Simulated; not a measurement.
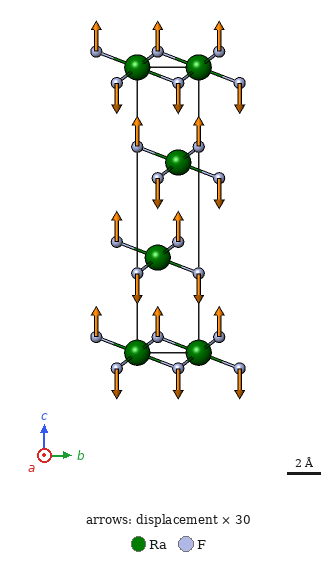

This is a relaxation of crystalline RaF2 (built on the CdCl2 type) (coarse preliminary run). The starting structure is drawn; orange arrows show the displacements (the part carried along by the change of the cell is left out), 30 times their true length.

A ball-and-stick model of the conventional cell (3 times the calculation's cell), seen along the a axis. Lengths and directions refer to the drawn axes.

Case: volume 31.045 Å^3/atom.

Method: DFT PBE, scalar-relativistic, plane waves, PAW. Set-up: plane-wave cutoff 600 eV; k-point mesh 6 × 6 × 6; occupations gaussian; smearing width 0.05 eV; no spin polarisation; cell relaxed at fixed volume; force threshold 0.04 eV/Å; at most 40 steps.

> Atoms of which element are displaced furthest, and by how much?

Fluorine: up to 0.063 Å, against 0.000 Å for radium.

> Describe the change and its energy.

Over 2 accepted moves (4 points after the start) the energy falls by 10.1 meV per atom. The largest force component goes from 0.19 to 0.024 eV/Å. The pressure goes from 1.25 to −0.70 GPa. The line search rejected the trial step at point 1 of the run, counted from 0. At 1 point the geometry stayed and the basis and grid were re-selected for the new cell (energy shift of less than 0.05 meV per atom at most each time). The largest moves relative to the cell, 0.063 Å, are those of F atoms. Ra stays in place. The drawn cell changes at constant volume: a = b 4.313 → 4.389 Å (+1.8 %), c 17.344 → 16.745 Å (−3.5 %). Near-neighbour distances that change, for instance: F–Ra 2.668 → 2.720 Å. The space group stays R-3m (No. 166). The run took roughly 90 core-seconds on a shared host.
